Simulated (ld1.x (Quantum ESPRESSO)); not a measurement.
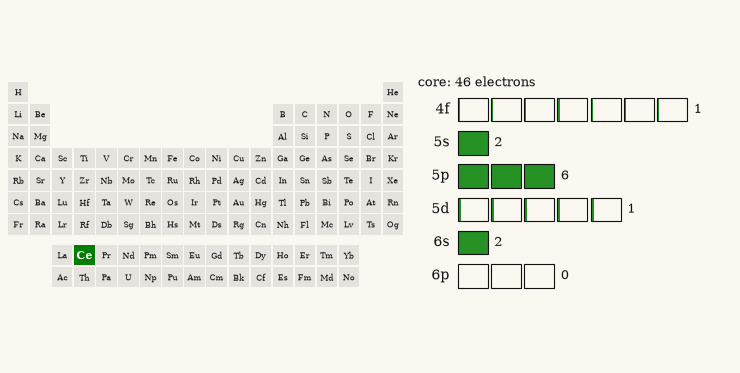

**Figure 1.** Left, the place of cerium in the periodic table; right, the valence shells of the reference configuration: a box for each of the 2l + 1 orbitals, shaded by the share of the shell that is filled, with the electron count at the right.

# Ce: pseudopotential generation

Cerium (Ce, Z = 58), core [Kr] 4d10, reference valence 4f1 5s2 5p6 5d1 6s2 6p0, valence charge 12. Level asked for: PAW potential, PBE, scalar-relativistic, made with ld1.x (Quantum ESPRESSO) 7.5.

### Input file
```
 &input
   title='Ce', zed=58., rel=1, dft='PBE', iswitch=3,
   config='[Xe] 4f1 5d1 6s2 6p0',
   nld=4, rlderiv=3.05, eminld=-5.0, emaxld=5.0, deld=0.02
 /
 &inputp
   pseudotype=3, lpaw=.true., tm=.true., lloc=-2, rcloc=2.05,
   nlcc=.true., new_core_ps=.true., rcore=1.20,
   which_augfun='BG', rmatch_augfun=1.35,
   file_pseudopw='Ce.UPF', file_wfcaegen='ae.wfc', file_wfcncgen='nc.wfc', file_beta='beta', file_chi='chi', file_wfcusgen='us.wfc'
 /
8
5S  1  0   2.00   0.00  1.95  2.40  0.0
6S  2  0   2.00   0.00  1.95  2.40  0.0
5P  2  1   6.00   0.00  2.50  2.70  0.0
6P  3  1   0.00   0.00  2.50  2.70  0.0
5D  3  2   1.00   0.00  2.30  2.80  0.0
5D  3  2   0.00   2.05  2.30  2.80  0.0
4F  4  3   1.00   0.00  1.60  1.90  0.0
4F  4  3   0.00   0.20  1.60  1.90  0.0
 &test
   configts(1)='4f1 5s2 5p6 5d1 6s2 6p0'
 /
```

Launched with:
```bash
ld1.x < Ce.in > Ce.out
```

### Output
```
     Program LD1 v.7.5
     --------------------------- All-electron run ----------------------------

     Ce
     scalar relativistic calculation

     atomic number is 58.00
     dft =PBE   lsd =0 sic =0 latt =0  beta=0.20 tr2=1.0E-14
     Exchange-correlation= PBE
                           (   1   4   3   4   0   0   0)
     mesh =1255 r(mesh) = 100.94310 a.u. xmin = -7.00 dx = 0.01250
     1 Ry =  13.60569312 eV, c = 137.03599908

     n l     nl                  e(Ry)          e(Ha)          e(eV)
     1 0     1S 1( 2.00)     -2959.8822     -1479.9411    -40271.2494
     2 0     2S 1( 2.00)      -473.9186      -236.9593     -6447.9906
     2 1     2P 1( 6.00)      -424.4245      -212.2122     -5774.5890
     3 0     3S 1( 2.00)      -102.0511       -51.0255     -1388.4756
     3 1     3P 1( 6.00)       -86.3125       -43.1563     -1174.3417
     4 0     4S 1( 2.00)       -20.6496       -10.3248      -280.9523
     4 1     4P 1( 6.00)       -15.5126        -7.7563      -211.0600
     3 2     3D 1(10.00)       -63.9638       -31.9819      -870.2723
     5 0     5S 1( 2.00)        -2.9833        -1.4916       -40.5896
     5 1     5P 1( 6.00)        -1.7070        -0.8535       -23.2249
     4 2     4D 1(10.00)        -8.1205        -4.0602      -110.4850
     4 3     4F 1( 1.00)        -0.3955        -0.1978        -5.3816
     5 2     5D 1( 1.00)        -0.2248        -0.1124        -3.0589
     6 0     6S 1( 2.00)        -0.2752        -0.1376        -3.7445
     6 1     6P 1( 0.00)        -0.0991        -0.0495        -1.3482

     final scf error:  9.6E-15 reached in  34 iterations

     Etot =  -17720.920199 Ry,   -8860.460100 Ha, -241105.402089 eV

     Ekin =   18783.408991 Ry,    9391.704496 Ha,  255561.298542 eV
     Encl =  -42926.196824 Ry,  -21463.098412 Ha, -584040.660919 eV
     Eh   =    6840.264268 Ry,    3420.132134 Ha,   93066.536514 eV
     Exc  =    -418.396635 Ry,    -209.198318 Ha,   -5692.576226 eV

     normalization and overlap integrals

     s(1S/1S) =  1.000000  <r> =   0.0246  <r2> =    0.0008  r(max) =   0.0158
     s(2S/2S) =  1.000000  <r> =   0.1052  <r2> =    0.0131  r(max) =   0.0887
     s(2P/2P) =  1.000000  <r> =   0.0924  <r2> =    0.0104  r(max) =   0.0717
     s(3S/3S) =  1.000000  <r> =   0.2786  <r2> =    0.0887  r(max) =   0.2534
     s(3P/3P) =  1.000000  <r> =   0.2767  <r2> =    0.0887  r(max) =   0.2502
     s(4S/4S) =  1.000000  <r> =   0.6373  <r2> =    0.4581  r(max) =   0.5928
     s(4P/4P) =  1.000000  <r> =   0.6748  <r2> =    0.5175  r(max) =   0.6154
     s(3D/3D) =  1.000000  <r> =   0.2536  <r2> =    0.0758  r(max) =   0.2049
     s(5S/5S) =  1.000000  <r> =   1.5175  <r2> =    2.5863  r(max) =   1.3697
     s(5P/5P) =  1.000000  <r> =   1.7596  <r2> =    3.5093  r(max) =   1.5520
     s(4D/4D) =  1.000000  <r> =   0.7442  <r2> =    0.6422  r(max) =   0.6551
     s(4F/4F) =  1.000000  <r> =   1.1051  <r2> =    1.6272  r(max) =   0.7061
     s(5D/5D) =  1.000000  <r> =   2.9518  <r2> =   10.5529  r(max) =   2.1480
     s(6S/6S) =  1.000000  <r> =   4.3478  <r2> =   21.4049  r(max) =   3.7231
     s(6P/6P) =  1.000000  <r> =   5.9220  <r2> =   40.2248  r(max) =   4.9016

     ------------------------ End of All-electron run ------------------------

     --------------------- Generating PAW atomic setup --------------------

      Generating local potential from pseudized AE potential:
      Matching radius rcloc =   2.0500
      Enforcing V''(0)=0 (lloc=-2)

      Local pseudo, rcloc= 2.043 Estimated cut-off energy=     7.56 Ry

      Computing core charge for nlcc:

       r > 1.21 : true rho core
      Core charge pseudized with two Bessel functions
      Integrated core pseudo-charge :  16.97
      Wfc-us  5S rcutus= 2.374  Estimated cut-off energy=     9.77 Ry
      Wfc-us  6S rcutus= 2.374  Estimated cut-off energy=    19.52 Ry
      Wfc-us  5P rcutus= 2.690  Estimated cut-off energy=    11.78 Ry
      Wfc-us  6P rcutus= 2.690  Estimated cut-off energy=    21.56 Ry
      Wfc-us  5D rcutus= 2.828  Estimated cut-off energy=    14.24 Ry
      Wfc-us  5D rcutus= 2.828  Estimated cut-off energy=    26.34 Ry
      Wfc-us  4F rcutus= 1.896  Estimated cut-off energy=    44.47 Ry
      Wfc-us  4F rcutus= 1.896  Estimated cut-off energy=    66.15 Ry

     Required augmentation: BG   radius:    1.350000
     Message from routine us2paw:
     WARNING: using Bloechl style augmentation functions is not a good idea, as analytical overlap are not implemented in pwscf: use BESSEL or GAUSS instead.
     Message from routine us2paw:
     WARNING: using Bloechl style augmentation functions is not a good idea, as analytical overlap are not implemented in pwscf: use BESSEL or GAUSS instead.
     Message from routine us2paw:
     WARNING: using Bloechl style augmentation functions is not a good idea, as analytical overlap are not implemented in pwscf: use BESSEL or GAUSS instead.
     Message from routine us2paw:
     WARNING: using Bloechl style augmentation functions is not a good idea, as analytical overlap are not implemented in pwscf: use BESSEL or GAUSS instead.
     Message from routine us2paw:
     WARNING: using Bloechl style augmentation functions is not a good idea, as analytical overlap are not implemented in pwscf: use BESSEL or GAUSS instead.
     Message from routine us2paw:
     WARNING: using Bloechl style augmentation functions is not a good idea, as analytical overlap are not implemented in pwscf: use BESSEL or GAUSS instead.
     Message from routine us2paw:
     WARNING: using Bloechl style augmentation functions is not a good idea, as analytical overlap are not implemented in pwscf: use BESSEL or GAUSS instead.
     Message from routine us2paw:
     WARNING: using Bloechl style augmentation functions is not a good idea, as analytical overlap are not implemented in pwscf: use BESSEL or GAUSS instead.
     Message from routine us2paw:
     WARNING: using Bloechl style augmentation functions is not a good idea, as analytical overlap are not implemented in pwscf: use BESSEL or GAUSS instead.
     Message from routine us2paw:
     WARNING: using Bloechl style augmentation functions is not a good idea, as analytical overlap are not implemented in pwscf: use BESSEL or GAUSS instead.
     Message from routine us2paw:
     WARNING: using Bloechl style augmentation functions is not a good idea, as analytical overlap are not implemented in pwscf: use BESSEL or GAUSS instead.
     Message from routine us2paw:
     WARNING: using Bloechl style augmentation functions is not a good idea, as analytical overlap are not implemented in pwscf: use BESSEL or GAUSS instead.
     Message from routine us2paw:
     WARNING: using Bloechl style augmentation functions is not a good idea, as analytical overlap are not implemented in pwscf: use BESSEL or GAUSS instead.
     Message from routine us2paw:
     WARNING: using Bloechl style augmentation functions is not a good idea, as analytical overlap are not implemented in pwscf: use BESSEL or GAUSS instead.
     Message from routine us2paw:
     WARNING: using Bloechl style augmentation functions is not a good idea, as analytical overlap are not implemented in pwscf: use BESSEL or GAUSS instead.
     Message from routine us2paw:
     WARNING: using Bloechl style augmentation functions is not a good idea, as analytical overlap are not implemented in pwscf: use BESSEL or GAUSS instead.
     Message from routine us2paw:
     WARNING: using Bloechl style augmentation functions is not a good idea, as analytical overlap are not implemented in pwscf: use BESSEL or GAUSS instead.
     Message from routine us2paw:
     WARNING: using Bloechl style augmentation functions is not a good idea, as analytical overlap are not implemented in pwscf: use BESSEL or GAUSS instead.
     Message from routine us2paw:
     WARNING: using Bloechl style augmentation functions is not a good idea, as analytical overlap are not implemented in pwscf: use BESSEL or GAUSS instead.
     Message from routine us2paw:
     WARNING: using Bloechl style augmentation functions is not a good idea, as analytical overlap are not implemented in pwscf: use BESSEL or GAUSS instead.
     Message from routine us2paw:
     WARNING: using Bloechl style augmentation functions is not a good idea, as analytical overlap are not implemented in pwscf: use BESSEL or GAUSS instead.
     Message from routine us2paw:
     WARNING: using Bloechl style augmentation functions is not a good idea, as analytical overlap are not implemented in pwscf: use BESSEL or GAUSS instead.
     Message from routine us2paw:
     WARNING: using Bloechl style augmentation functions is not a good idea, as analytical overlap are not implemented in pwscf: use BESSEL or GAUSS instead.
     Message from routine us2paw:
     WARNING: using Bloechl style augmentation functions is not a good idea, as analytical overlap are not implemented in pwscf: use BESSEL or GAUSS instead.
     Message from routine us2paw:
     WARNING: using Bloechl style augmentation functions is not a good idea, as analytical overlap are not implemented in pwscf: use BESSEL or GAUSS instead.
     Message from routine us2paw:
     WARNING: using Bloechl style augmentation functions is not a good idea, as analytical overlap are not implemented in pwscf: use BESSEL or GAUSS instead.
     Message from routine us2paw:
     WARNING: using Bloechl style augmentation functions is not a good idea, as analytical overlap are not implemented in pwscf: use BESSEL or GAUSS instead.
     Message from routine us2paw:
     WARNING: using Bloechl style augmentation functions is not a good idea, as analytical overlap are not implemented in pwscf: use BESSEL or GAUSS instead.
     Message from routine us2paw:
     WARNING: using Bloechl style augmentation functions is not a good idea, as analytical overlap are not implemented in pwscf: use BESSEL or GAUSS instead.
     Message from routine us2paw:
     WARNING: using Bloechl style augmentation functions is not a good idea, as analytical overlap are not implemented in pwscf: use BESSEL or GAUSS instead.
     Gaussians generated with zeta:    18.537809

 %%%%%%%%%%%%%%%%%%%%%%%%%%%%%%%%%%%%%%%%%%%%%%%%%%%%%%%%%%%%%%%%%%%%%%%%%%%%%%
     Error in routine new_paw_hamiltonian (1):
     negative rho
 %%%%%%%%%%%%%%%%%%%%%%%%%%%%%%%%%%%%%%%%%%%%%%%%%%%%%%%%%%%%%%%%%%%%%%%%%%%%%%

     stopping ...
```

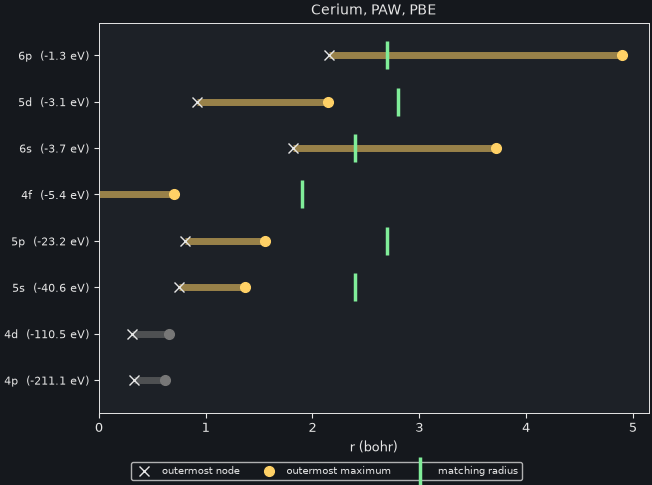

**Figure 2.** Outer shells of the all-electron reference atom: each bar runs from the outermost node (or the nucleus) to the outermost maximum of u(r); the tick is the radius chosen for the pseudo-wave. Shells without a tick have no pseudo-wave of their own. Levels, nodes and maxima are from ld1.x, scalar-relativistic.

- Radii against the shells: 5s: 2.40 bohr, outside the maximum; 5p: 2.70 bohr, outside the maximum; 4f: 1.90 bohr, outside the maximum; 6s: 2.40 bohr, between node and maximum; 5d: 2.80 bohr, outside the maximum; 6p: 2.70 bohr, between node and maximum.

### Outcome

- outcome: ended with an error
- hardware: 1 CPU thread, shared host
- wall time: 0.86 s

### Diagnosis

The generator stopped with the message “new_paw_hamiltonian: negative rho”. In words: the spherical valence density built from the smooth waves and the augmentation charge turned negative at some radius.
